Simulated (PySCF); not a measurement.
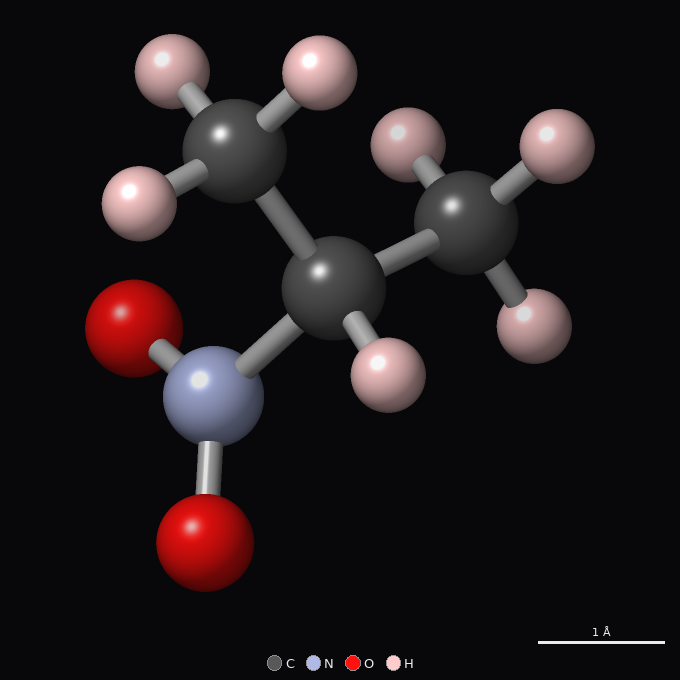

Source: calculation with PySCF.

A ball-and-stick model of a molecule.

Identify the structure.

The molecule is C₃H₇NO₂. As SMILES it reads `CC(C)[N+](=O)[O-]`. It has no ring. Coordination: 3 C tetrahedral; 1 N trigonal planar.

The PBE0-D3(BJ)/def2-SVP geometry optimisation behind this (13 atoms in its input) needed 43 s (wall time) on one thread (processor not recorded).
